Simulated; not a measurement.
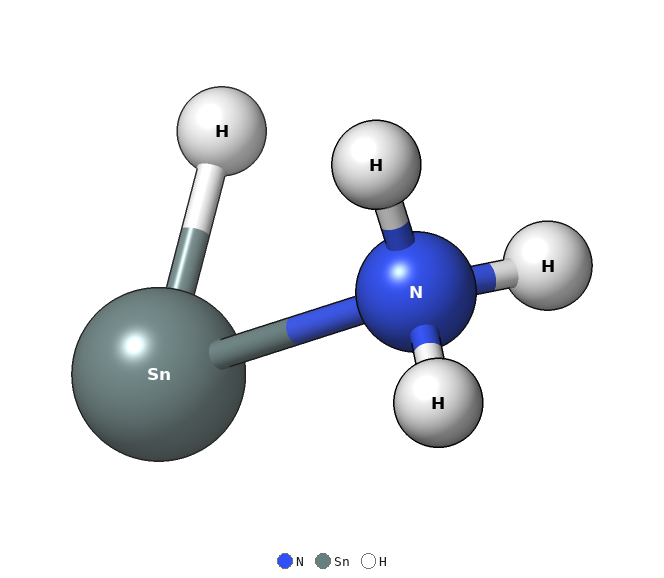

Charge 0, doublet. The computed structure is the end point of a PBE0-D4/def2-TZVP optimisation. No frequency run is at hand to confirm it as a minimum. Properties computed with UKS PBE0-D4/def2-TZVPP, core potentials on Sn.

Question: Estimate the ⟨S²⟩ of the determinant.

Answer: 0.755.

Question: Estimate the HOMO energy (Kohn–Sham orbital).

Answer: −4.07 eV.

Cost: the PBE0-D4/def2-TZVPP run behind this (6 atoms in its input) took 2.9 s of wall time on 2 threads of Arm Neoverse V2. The host was shared with other jobs. The program was a development build.
